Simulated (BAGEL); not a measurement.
**C2H5ClSi (SMILES ClC1C[SiH2]1): a chain of runs**

We compute a series of 15 runs (PBE0/def2-SV(P), RI-MP2/def2-SV(P)) of C2H5ClSi. 

The results are computed with BAGEL 1.2.2.

1 further run of the same task is left out (set aside as unsound or not needed).

**1. The molecule**

C2H5ClSi has 9 atoms, charge 0, and is taken as a singlet. SMILES: `ClC1C[SiH2]1`. One bond was lengthened or shortened from a relaxed shape.

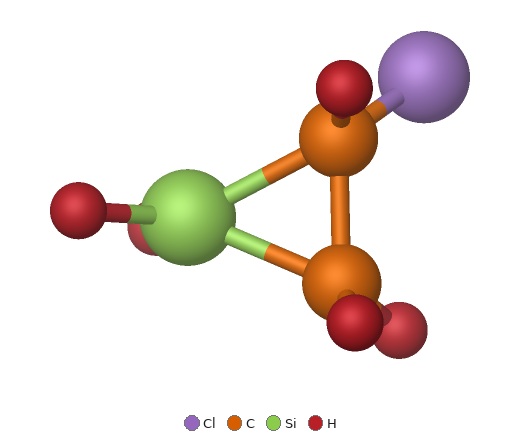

The structure, seen from a chosen angle (chlorine purple, carbon orange, silicon green, hydrogen red).

**2. The energy at PBE0/def2-SV(P) (density fitting with svp-jkfit) (run 1)**

File job.json:

```json
{ "bagel": [

{
  "title": "molecule",
  "basis": "def2-sv_p_.json",
  "df_basis": "svp-jkfit",
  "geometry": [
    { "atom": "Cl", "xyz": [    -1.10560128,    -0.56329334,    -3.81655702 ] },
    { "atom": "C", "xyz": [    -0.83639278,     0.70581271,    -1.30372205 ] },
    { "atom": "C", "xyz": [     1.75820119,     0.57655544,    -0.02702308 ] },
    { "atom": "Si", "xyz": [    -0.78896066,    -1.08678149,     1.70812344 ] },
    { "atom": "H", "xyz": [    -1.69999762,     2.56360246,    -1.35020932 ] },
    { "atom": "H", "xyz": [     3.13562256,    -0.60905873,    -0.97925608 ] },
    { "atom": "H", "xyz": [     2.54300445,     2.36007896,     0.61246024 ] },
    { "atom": "H", "xyz": [    -0.85566799,    -3.87034808,     1.58491330 ] },
    { "atom": "H", "xyz": [    -1.93489058,     0.06009329,     3.98221986 ] }
  ]
},

{ "title": "ks", "xc_func": "pbe0" },

{ "title": "print", "file": "orbitals.molden", "orbitals": true }

]}
```

The basis set def2-SV(P) is read from a file made from the Basis Set Exchange's data (not shown).

On the command line:

```sh
$ BAGEL_NUM_THREADS=1 BAGEL job.json > job.out
```

Standard output:

```text
* using 1 threads per process

  ===============================================================
  ===============================================================

  *** Geometry ***

  { "atom" : "Cl", "xyz" : [     -1.105601,     -0.563293,     -3.816557 ] },
  { "atom" : "C", "xyz" : [     -0.836393,      0.705813,     -1.303722 ] },
  { "atom" : "C", "xyz" : [      1.758201,      0.576555,     -0.027023 ] },
  { "atom" : "Si", "xyz" : [     -0.788961,     -1.086781,      1.708123 ] },
  { "atom" : "H", "xyz" : [     -1.699998,      2.563602,     -1.350209 ] },
  { "atom" : "H", "xyz" : [      3.135623,     -0.609059,     -0.979256 ] },
  { "atom" : "H", "xyz" : [      2.543004,      2.360079,      0.612460 ] },
  { "atom" : "H", "xyz" : [     -0.855668,     -3.870348,      1.584913 ] },
  { "atom" : "H", "xyz" : [     -1.934891,      0.060093,      3.982220 ] },

  Number of auxiliary basis functions:      496

  Since a DF basis is specified, we compute 2- and 3-index integrals:
    o Being stored without compression. Storage requirement is 0.022 GB

  Number of basis functions:       74
  Number of electrons      :       48

    * METHOD: MOLECULE                             0.23

  *** Kohn-Sham DFT ***

    * Removing 17990 points whose weight is below 1.00e-10
    * Grid points: 116164

  === Nuclear Repulsion ===
   213.1812678975

       - DIIS with orbital gradients will be used.

  === KS iteration (pbe0 / def2-sv_p_.json) ===
      0       -788.27519690          0.13726569           0.35
      1       -789.04712529          0.13680713           0.32
      2       -751.20757863          0.17814029           0.33
      3       -819.03098003          0.13221914           0.32
      4       -827.02757726          0.04485055           0.33
      5       -827.83502377          0.02571091           0.32
      6       -827.97074237          0.01632528           0.32
      7       -828.11346866          0.00669978           0.32
      8       -828.12645906          0.00440886           0.32
      9       -828.13783488          0.00028834           0.32
     10       -828.13788773          0.00006043           0.32
     11       -828.13788974          0.00001777           0.32
     12       -828.13788992          0.00000295           0.32
     13       -828.13788993          0.00000108           0.31
     14       -828.13788993          0.00000041           0.32
     15       -828.13788993          0.00000013           0.31
     16       -828.13788993          0.00000006           0.31
     17       -828.13788993          0.00000001           0.32
     18       -828.13788993          0.00000000           0.32
    * SCF iteration converged.

    * Permanent dipole moment:
           (   -0.053292,    -0.165251,    -0.382104) a.u.

    * METHOD: KS                                   6.72

    * METHOD: PRINT                                0.01

  ===============================================================
```

Wall time 7.2 s (1 thread of Arm Neoverse V1, shared host); peak memory 0.43 GiB.

**3. Bond 2-1 at 1.761 A: the energy at RI-MP2/def2-SV(P) (density fitting with svp-jkfit) (run 2)**

File job.json:

```json
{ "bagel" : [

{
  "title" : "molecule",
  "basis" : "def2-sv_p_.json",
  "df_basis" : "svp-jkfit",
  "angstrom" : false,
  "geometry" : [
    { "atom" : "Cl", "xyz" : [ -1.15311088, -0.78726368, -4.26001716 ] },
    { "atom" : "C", "xyz" : [ -0.83639278,  0.70581271, -1.30372205 ] },
    { "atom" : "C", "xyz" : [  1.75820119,  0.57655544, -0.02702308 ] },
    { "atom" : "Si", "xyz" : [ -0.78896066, -1.08678149,  1.70812344 ] },
    { "atom" : "H", "xyz" : [ -1.69999762,  2.56360246, -1.35020932 ] },
    { "atom" : "H", "xyz" : [  3.13562256, -0.60905873, -0.97925608 ] },
    { "atom" : "H", "xyz" : [  2.54300445,  2.36007896,  0.61246024 ] },
    { "atom" : "H", "xyz" : [ -0.85566799, -3.87034808,  1.58491330 ] },
    { "atom" : "H", "xyz" : [ -1.93489058,  0.06009329,  3.98221986 ] }
  ]
},
{
  "title" : "hf"
},
{
  "title" : "mp2",
  "ncore" : 12
}

]}
```

The basis set def2-SV(P) is read from a file made from the Basis Set Exchange's data (not shown).

On the command line:

```sh
$ BAGEL_NUM_THREADS=1 BAGEL job.json > job.out
```

Standard output:

```text
* using 1 threads per process

  ===============================================================
  ===============================================================

  *** Geometry ***

  { "atom" : "Cl", "xyz" : [     -1.153111,     -0.787264,     -4.260017 ] },
  { "atom" : "C", "xyz" : [     -0.836393,      0.705813,     -1.303722 ] },
  { "atom" : "C", "xyz" : [      1.758201,      0.576555,     -0.027023 ] },
  { "atom" : "Si", "xyz" : [     -0.788961,     -1.086781,      1.708123 ] },
  { "atom" : "H", "xyz" : [     -1.699998,      2.563602,     -1.350209 ] },
  { "atom" : "H", "xyz" : [      3.135623,     -0.609059,     -0.979256 ] },
  { "atom" : "H", "xyz" : [      2.543004,      2.360079,      0.612460 ] },
  { "atom" : "H", "xyz" : [     -0.855668,     -3.870348,      1.584913 ] },
  { "atom" : "H", "xyz" : [     -1.934891,      0.060093,      3.982220 ] },

  Number of auxiliary basis functions:      496

  Since a DF basis is specified, we compute 2- and 3-index integrals:
    o Being stored without compression. Storage requirement is 0.022 GB

  Number of basis functions:       74
  Number of electrons      :       48

    * METHOD: MOLECULE                             0.22

  *** RHF ***

  === Nuclear Repulsion ===
   202.0127399135

      * DIIS with orbital gradients will be used.

  === RHF iteration (def2-sv_p_.json) ===
      0       -826.60034498          0.01351709           0.06
      1       -826.69097164          0.00661540           0.06
      2       -826.70997633          0.00163017           0.06
      3       -826.71158191          0.00036673           0.06
      4       -826.71165835          0.00009802           0.06
      5       -826.71166534          0.00002556           0.06
      6       -826.71166612          0.00000987           0.06
      7       -826.71166624          0.00000281           0.06
      8       -826.71166625          0.00000106           0.06
      9       -826.71166625          0.00000049           0.06
     10       -826.71166625          0.00000018           0.06
     11       -826.71166625          0.00000008           0.06
     12       -826.71166625          0.00000002           0.06
     13       -826.71166625          0.00000001           0.06
    * SCF iteration converged.

    * Permanent dipole moment:
           (   -0.083581,    -0.176259,    -0.869926) a.u.

    * METHOD: HF                                   0.97

  *** RHF ***

  === Nuclear Repulsion ===
   202.0127399135

      * DIIS with orbital gradients will be used.

  === RHF iteration (def2-sv_p_.json) ===
      0       -826.71166625          0.00000000           0.06
    * SCF iteration converged.

    * Permanent dipole moment:
           (   -0.083581,    -0.176259,    -0.869926) a.u.

  === DF-MP2 calculation ===

    * freezing 12 orbitals
    * 3-index integral transformation done
    * assembly done

      MP2 correlation energy:   -0.4745579821      0.03

      MP2 total energy:       -827.1862242347

    * METHOD: MP2                                  0.15

  ===============================================================
```

Run time: 1.5 s. Hardware: 1 thread of Arm Neoverse V1, shared host; peak memory 0.15 GiB.

Runs 3 to 9 aren't shown in full; the table further down has their settings and results.

**4. Bond 2-1 at 3.345 A: a single-point energy at RI-MP2/def2-SV(P) (density fitting with svp-jkfit) (run 10)**

File input.json:

```json
{ "bagel" : [

{
  "title" : "molecule",
  "basis" : "def2-sv_p_.json",
  "df_basis" : "svp-jkfit",
  "angstrom" : false,
  "geometry" : [
    { "atom" : "Cl", "xyz" : [ -1.43815150, -2.13099880, -6.92061737 ] },
    { "atom" : "C", "xyz" : [ -0.83639278,  0.70581271, -1.30372205 ] },
    { "atom" : "C", "xyz" : [  1.75820119,  0.57655544, -0.02702308 ] },
    { "atom" : "Si", "xyz" : [ -0.78896066, -1.08678149,  1.70812344 ] },
    { "atom" : "H", "xyz" : [ -1.69999762,  2.56360246, -1.35020932 ] },
    { "atom" : "H", "xyz" : [  3.13562256, -0.60905873, -0.97925608 ] },
    { "atom" : "H", "xyz" : [  2.54300445,  2.36007896,  0.61246024 ] },
    { "atom" : "H", "xyz" : [ -0.85566799, -3.87034808,  1.58491330 ] },
    { "atom" : "H", "xyz" : [ -1.93489058,  0.06009329,  3.98221986 ] }
  ]
},
{ "title" : "hf" },
{ "title" : "mp2", "ncore" : 12 }

]}
```

The basis set def2-SV(P) is read from a file made from the Basis Set Exchange's data (not shown).

On the command line:

```sh
$ BAGEL_NUM_THREADS=1 BAGEL input.json > input.out
```

Standard output:

```text
* using 1 threads per process

  ===============================================================
  ===============================================================

  *** Geometry ***

  { "atom" : "Cl", "xyz" : [     -1.438152,     -2.130999,     -6.920617 ] },
  { "atom" : "C", "xyz" : [     -0.836393,      0.705813,     -1.303722 ] },
  { "atom" : "C", "xyz" : [      1.758201,      0.576555,     -0.027023 ] },
  { "atom" : "Si", "xyz" : [     -0.788961,     -1.086781,      1.708123 ] },
  { "atom" : "H", "xyz" : [     -1.699998,      2.563602,     -1.350209 ] },
  { "atom" : "H", "xyz" : [      3.135623,     -0.609059,     -0.979256 ] },
  { "atom" : "H", "xyz" : [      2.543004,      2.360079,      0.612460 ] },
  { "atom" : "H", "xyz" : [     -0.855668,     -3.870348,      1.584913 ] },
  { "atom" : "H", "xyz" : [     -1.934891,      0.060093,      3.982220 ] },

  Number of auxiliary basis functions:      496

  Since a DF basis is specified, we compute 2- and 3-index integrals:
    o Being stored without compression. Storage requirement is 0.022 GB

  Number of basis functions:       74
  Number of electrons      :       48

    * METHOD: MOLECULE                             0.22

  *** RHF ***

  === Nuclear Repulsion ===
   164.2654872452

      * DIIS with orbital gradients will be used.

  === RHF iteration (def2-sv_p_.json) ===
      0       -826.37966517          0.01279399           0.06
      1       -826.50867348          0.00635686           0.06
      2       -826.53902646          0.00259450           0.06
      3       -826.54476546          0.00125444           0.06
      4       -826.54607016          0.00044017           0.06
      5       -826.54655090          0.00019564           0.06
      6       -826.54666248          0.00009419           0.06
      7       -826.54668448          0.00004553           0.06
      8       -826.54668880          0.00001506           0.06
      9       -826.54668934          0.00000587           0.06
     10       -826.54668942          0.00000413           0.06
     11       -826.54668945          0.00000181           0.06
     12       -826.54668946          0.00000095           0.05
     13       -826.54668947          0.00000059           0.06
     14       -826.54668947          0.00000035           0.06
     15       -826.54668947          0.00000019           0.06
     16       -826.54668947          0.00000011           0.06
     17       -826.54668947          0.00000006           0.06
     18       -826.54668947          0.00000003           0.06
     19       -826.54668947          0.00000002           0.05
     20       -826.54668947          0.00000001           0.06
    * SCF iteration converged.

    * Permanent dipole moment:
           (   -0.696882,    -1.218251,    -4.127427) a.u.

    * METHOD: HF                                   1.36

  *** RHF ***

  === Nuclear Repulsion ===
   164.2654872452

      * DIIS with orbital gradients will be used.

  === RHF iteration (def2-sv_p_.json) ===
      0       -826.54668947          0.00000001           0.05
    * SCF iteration converged.

    * Permanent dipole moment:
           (   -0.696882,    -1.218251,    -4.127427) a.u.

  === DF-MP2 calculation ===

    * freezing 12 orbitals
    * 3-index integral transformation done
    * assembly done

      MP2 correlation energy:   -0.4777008363      0.03

      MP2 total energy:       -827.0243903046

    * METHOD: MP2                                  0.15

  ===============================================================
```

Run time: 1.9 s. Hardware: 1 thread of Arm Neoverse V1, shared host; peak memory 0.15 GiB.

Runs 11 to 14 aren't shown in full; the table further down has their settings and results.

(Continued in part 2 of 2.)
